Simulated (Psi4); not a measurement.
**Interaction calculation of CHN$_{2}$O$_{2}$ (charge −1) (part 1 of 2)**

System: CHN$_{2}$O$_{2}$, charge −1, SMILES [C-]#N.O=NO.
Method: SAPT2/6-31+G*, RHF (Psi4 1.11).

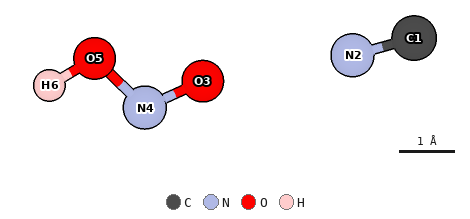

Figure 1. The input geometry (ball-and-stick view, seen at a tilt; atoms are numbered from 1 in the order of the input). Bond lengths as drawn: C–N 1.17 Å, H–O 0.97 Å and N–O 1.18 to 1.39 Å.

Input file (job.inp)
```
memory 1.6 GB

molecule geom {
  -1 1
  C      0.499700    -0.161700     0.257300
  N     -0.499700     0.161700    -0.257300
  --
  0 1
  O     -2.153510     1.723640    -2.078080
  N     -3.003140     2.398260    -2.545180
  O     -2.935870     2.502120    -3.932160
  H     -3.669430     3.070660    -4.207190
  symmetry c1
  no_reorient
  no_com
}

set basis 6-31+G*
set reference rhf
set scf_type df
set freeze_core true

energy('sapt2')
print_variables()
```

Machine: 1 thread of AMD EPYC (Zen 3), 24 GiB of memory available, shared host.

Launched with:
```bash
psi4 job.inp job.out -n 1
```

What the program printed
```
Psi4 1.11 release

   => Loading Basis Set <=

    Name: 6-31+G*
    Role: ORBITAL
    Keyword: BASIS

   => Loading Basis Set <=

    Name: 6-31+G*
    Role: ORBITAL
    Keyword: BASIS

  //>>>>>>>>>>>>>>>>>>>>>>>>>>>>>>>>>>>//
  //              Dimer HF             //
  //<<<<<<<<<<<<<<<<<<<<<<<<<<<<<<<<<<<//

   => Loading Basis Set <=

    Name: 6-31+G*
    Role: ORBITAL
    Keyword: BASIS

         ---------------------------------------------------------
                                   SCF
                              RHF Reference
                        1 Threads,   1525 MiB Core
         ---------------------------------------------------------

  ==> Geometry <==

    Molecular point group: c1
    Full point group: C1

    Geometry (in Angstrom), charge = -1, multiplicity = 1:

       Center              X                  Y                   Z               Mass
    ------------   -----------------  -----------------  -----------------  -----------------
         C            0.499700000000    -0.161700000000     0.257300000000    12.000000000000
         N           -0.499700000000     0.161700000000    -0.257300000000    14.003074004430
         O           -2.153510000000     1.723640000000    -2.078080000000    15.994914619570
         N           -3.003140000000     2.398260000000    -2.545180000000    14.003074004430
         O           -2.935870000000     2.502120000000    -3.932160000000    15.994914619570
         H           -3.669430000000     3.070660000000    -4.207190000000     1.007825032230

  Running in c1 symmetry.

  Rotational constants: A =      1.63178  B =      0.01663  C =      0.01648 [cm^-1]
  Rotational constants: A =  48919.53324  B =    498.46607  C =    494.17558 [MHz]
  Nuclear repulsion =  127.250868661896718

  Charge       = -1
  Multiplicity = 1
  Electrons    = 38
  Nalpha       = 19
  Nbeta        = 19

  ==> Algorithm <==

  SCF Algorithm Type is DF.
  DIIS enabled.
  MOM disabled.
  Fractional occupation disabled.
  Guess Type is SAD.
  Energy threshold   = 1.00e-08
  Density threshold  = 1.00e-08
  Integral threshold = 1.00e-12

  ==> Primary Basis <==

  Basis Set: 6-31+G*
    Blend: 6-31+G*
    Number of shells: 42
    Number of basis functions: 97
    Number of Cartesian functions: 97
    Spherical Harmonics?: false
    Max angular momentum: 2

   => Loading Basis Set <=

    Name: (6-31+G* AUX)
    Role: JKFIT
    Keyword: DF_BASIS_SCF

  ==> Integral Setup <==

  DFHelper Memory: AOs need 0.038 GiB; user supplied 1.118 GiB.
  SCF_SUBTYPE=INCORE selected. In-core MEM_DF algorithm will be used.
  Using in-core AOs.

  ==> MemDFJK: Density-Fitted J/K Matrices <==

    J tasked:                   Yes
    K tasked:                   Yes
    wK tasked:                   No
    Memory [MiB]:              1144
    Algorithm:                 Core
    Schwarz Cutoff:           1E-12
    Mask sparsity (%):       8.6088
    Fitting Condition:        1E-10

   => Auxiliary Basis Set <=

  Basis Set: (6-31+G* AUX)
    Blend: HEAVY-AUG-CC-PVDZ-JKFIT
    Number of shells: 149
    Number of basis functions: 530
    Number of Cartesian functions: 530
    Spherical Harmonics?: false
    Max angular momentum: 3

  Minimum eigenvalue in the overlap matrix is 1.1960890498E-03.
  Reciprocal condition number of the overlap matrix is 1.5424568640E-04.
    Using symmetric orthogonalization.

  ==> Pre-Iterations <==

  SCF Guess: Superposition of Atomic Densities via on-the-fly atomic UHF (no occupation information).

   -------------------------
    Irrep   Nso     Nmo
   -------------------------
     A         97      97
   -------------------------
    Total      97      97
   -------------------------

  ==> Iterations <==

                           Total Energy        Delta E     RMS |[F,P]|

   @DF-RHF iter SAD:  -295.05573832550215   -2.95056e+02   0.00000e+00
   @DF-RHF iter   1:  -296.74704048157338   -1.69130e+00   6.49311e-03 DIIS/ADIIS
   @DF-RHF iter   2:  -296.85025506392560   -1.03215e-01   5.09452e-03 DIIS/ADIIS
   @DF-RHF iter   3:  -296.94009784461093   -8.98428e-02   8.12182e-04 DIIS/ADIIS
   @DF-RHF iter   4:  -296.94351180984722   -3.41397e-03   3.20368e-04 DIIS/ADIIS
   @DF-RHF iter   5:  -296.94425354695687   -7.41737e-04   1.23340e-04 DIIS/ADIIS
   @DF-RHF iter   6:  -296.94442829630714   -1.74749e-04   6.41107e-05 DIIS
   @DF-RHF iter   7:  -296.94449264291598   -6.43466e-05   2.59623e-05 DIIS
   @DF-RHF iter   8:  -296.94450424367585   -1.16008e-05   1.20251e-05 DIIS
   @DF-RHF iter   9:  -296.94450524158566   -9.97910e-07   3.80659e-06 DIIS
   @DF-RHF iter  10:  -296.94450542564351   -1.84058e-07   1.00685e-06 DIIS
   @DF-RHF iter  11:  -296.94450543786854   -1.22250e-08   2.67818e-07 DIIS
   @DF-RHF iter  12:  -296.94450543881840   -9.49854e-10   9.35154e-08 DIIS
   @DF-RHF iter  13:  -296.94450543892833   -1.09935e-10   2.74815e-08 DIIS
   @DF-RHF iter  14:  -296.94450543893771   -9.37916e-12   7.46357e-09 DIIS
  Energy and wave function converged.

  ==> Post-Iterations <==

    Orbital Energies [Eh]
    ---------------------

    Doubly Occupied:

       1A    -20.553476     2A    -20.546313     3A    -15.680012
       4A    -15.292953     5A    -10.971000     6A     -1.483198
       7A     -1.303678     8A     -0.926545     9A     -0.834139
      10A     -0.673788    11A     -0.606273    12A     -0.565946
      13A     -0.502803    14A     -0.410038    15A     -0.337010
      16A     -0.333175    17A     -0.188844    18A     -0.188727
      19A     -0.186069

    Virtual:

      20A      0.199722    21A      0.207927    22A      0.243977
      23A      0.255628    24A      0.267389    25A      0.276935
      26A      0.278470    27A      0.284074    28A      0.299348
      29A      0.324800    30A      0.370272    31A      0.375968
      32A      0.417932    33A      0.419995    34A      0.446380
      35A      0.492536    36A      0.503466    37A      0.506325
      38A      0.533407    39A      0.539473    40A      0.559330
      41A      0.567330    42A      0.572566    43A      0.616593
      44A      0.693027    45A      0.737123    46A      0.859232
      47A      1.123455    48A      1.166282    49A      1.180273
      50A      1.194300    51A      1.200151    52A      1.262900
      53A      1.353461    54A      1.391132    55A      1.459504
      56A      1.466764    57A      1.481587    58A      1.507511
      59A      1.517876    60A      1.605339    61A      1.624285
      62A      1.648892    63A      1.709628    64A      1.757463
      65A      1.758421    66A      1.856934    67A      1.878623
      68A      1.907918    69A      1.945506    70A      1.977928
      71A      2.092093    72A      2.093753    73A      2.133490
      74A      2.147782    75A      2.159644    76A      2.204084
      77A      2.217943    78A      2.403861    79A      2.538912
      80A      2.560333    81A      2.562227    82A      2.795950
      83A      2.864097    84A      3.018131    85A      3.050331
      86A      3.077874    87A      3.145730    88A      3.225427
      89A      3.226107    90A      3.384231    91A      3.443639
      92A      3.632129    93A      4.443105    94A      4.610597
      95A      4.638024    96A      4.759925    97A      4.923643

    Final Occupation by Irrep:
              A
    DOCC [    19 ]
    NA   [    19 ]
    NB   [    19 ]

  @DF-RHF Final Energy:  -296.94450543893771

   => Energetics <=

    Nuclear Repulsion Energy =            127.2508686618967175
    One-Electron Energy =                -665.2227680063815569
    Two-Electron Energy =                 241.0273939055471715
    Total Energy =                       -296.9445054389377106

Computation Completed

Properties will be evaluated at   0.000000,   0.000000,   0.000000 [a0]

Properties computed using the SCF density matrix

 Multipole Moments:

 ------------------------------------------------------------------------------------
     Multipole            Electronic (a.u.)      Nuclear  (a.u.)        Total (a.u.)
 ------------------------------------------------------------------------------------

 L = 1.  Multiply by 2.5417464519 to convert [e a0] to [Debye]
 Dipole X            :        123.9177487         -124.5445735           -0.6268248
 Dipole Y            :       -101.2714962          101.7168898            0.4453936
 Dipole Z            :        132.7685115         -132.9661758           -0.1976643
 Magnitude           :                                                    0.7939496

 ------------------------------------------------------------------------------------

	total time  =          1 seconds =       0.02 minutes

  //>>>>>>>>>>>>>>>>>>>>>>>>>>>>>>>>>>>//
  //            Monomer A HF           //
  //<<<<<<<<<<<<<<<<<<<<<<<<<<<<<<<<<<<//

  ==> Geometry <==

    Molecular point group: c1
    Full point group: C1

    Geometry (in Angstrom), charge = -1, multiplicity = 1:

       Center              X                  Y                   Z               Mass
    ------------   -----------------  -----------------  -----------------  -----------------
         C            0.499700000000    -0.161700000000     0.257300000000    12.000000000000
         N           -0.499700000000     0.161700000000    -0.257300000000    14.003074004430
      Gh(O)          -2.153510000000     1.723640000000    -2.078080000000    15.994914619570
      Gh(N)          -3.003140000000     2.398260000000    -2.545180000000    14.003074004430
      Gh(O)          -2.935870000000     2.502120000000    -3.932160000000    15.994914619570
      Gh(H)          -3.669430000000     3.070660000000    -4.207190000000     1.007825032230

  Running in c1 symmetry.

  Rotational constants: A =      1.63178  B =      0.01663  C =      0.01648 [cm^-1]
  Rotational constants: A =  48919.53324  B =    498.46607  C =    494.17558 [MHz]
  Nuclear repulsion =   19.000956281889881

  Charge       = -1
  Multiplicity = 1
  Electrons    = 14
  Nalpha       = 7
  Nbeta        = 7

  ==> Iterations <==

                           Total Energy        Delta E     RMS |[F,P]|

   @DF-RHF iter SAD:   -91.19141332651668   -9.11914e+01   0.00000e+00
   @DF-RHF iter   1:   -92.22751265172508   -1.03610e+00   4.04303e-03 DIIS/ADIIS
   @DF-RHF iter   2:   -92.28194224791446   -5.44296e-02   2.84158e-03 DIIS/ADIIS
   @DF-RHF iter   3:   -92.31377157646598   -3.18293e-02   4.38376e-04 DIIS/ADIIS
   @DF-RHF iter   4:   -92.31466514118199   -8.93565e-04   1.03583e-04 DIIS/ADIIS
   @DF-RHF iter   5:   -92.31474186014343   -7.67190e-05   1.92974e-05 DIIS
   @DF-RHF iter   6:   -92.31474646855798   -4.60841e-06   4.41279e-06 DIIS
   @DF-RHF iter   7:   -92.31474679288542   -3.24327e-07   8.44283e-07 DIIS
   @DF-RHF iter   8:   -92.31474680197208   -9.08666e-09   1.51149e-07 DIIS
   @DF-RHF iter   9:   -92.31474680219858   -2.26507e-10   1.75614e-08 DIIS
   @DF-RHF iter  10:   -92.31474680220472   -6.13909e-12   7.79935e-09 DIIS
  Energy and wave function converged.

  ==> Post-Iterations <==

    Final Occupation by Irrep:
              A
    DOCC [     7 ]
    NA   [     7 ]
    NB   [     7 ]

  @DF-RHF Final Energy:   -92.31474680220472

   => Energetics <=

    Nuclear Repulsion Energy =             19.0009562818898807
    One-Electron Energy =                -166.3643103418287694
    Two-Electron Energy =                  55.0486072577341758
    Total Energy =                        -92.3147468022047235

Computation Completed

Properties will be evaluated at   0.000000,   0.000000,   0.000000 [a0]

Properties computed using the SCF density matrix

 Multipole Moments:

 ------------------------------------------------------------------------------------
     Multipole            Electronic (a.u.)      Nuclear  (a.u.)        Total (a.u.)
 ------------------------------------------------------------------------------------

 L = 1.  Multiply by 2.5417464519 to convert [e a0] to [Debye]
 Dipole X            :          0.8875309           -0.9442961           -0.0567653
 Dipole Y            :         -0.2866144            0.3055687            0.0189543
 Dipole Z            :          0.4561486           -0.4862265           -0.0300780
 Magnitude           :                                                    0.0669794

 ------------------------------------------------------------------------------------

	total time  =          1 seconds =       0.02 minutes

  //>>>>>>>>>>>>>>>>>>>>>>>>>>>>>>>>>>>//
  //            Monomer B HF           //
  //<<<<<<<<<<<<<<<<<<<<<<<<<<<<<<<<<<<//

  ==> Geometry <==

    Molecular point group: c1
    Full point group: C1

    Geometry (in Angstrom), charge = 0, multiplicity = 1:

       Center              X                  Y                   Z               Mass
    ------------   -----------------  -----------------  -----------------  -----------------
      Gh(C)           0.499700000000    -0.161700000000     0.257300000000    12.000000000000
      Gh(N)          -0.499700000000     0.161700000000    -0.257300000000    14.003074004430
         O           -2.153510000000     1.723640000000    -2.078080000000    15.994914619570
         N           -3.003140000000     2.398260000000    -2.545180000000    14.003074004430
         O           -2.935870000000     2.502120000000    -3.932160000000    15.994914619570
         H           -3.669430000000     3.070660000000    -4.207190000000     1.007825032230

  Running in c1 symmetry.
```

Timing: the Psi4 run behind this (6 atoms in its input) took 6.9 s of wall time on one thread of AMD EPYC 7B13 (Zen 3). The machine was shared with other jobs, which can slow a run.
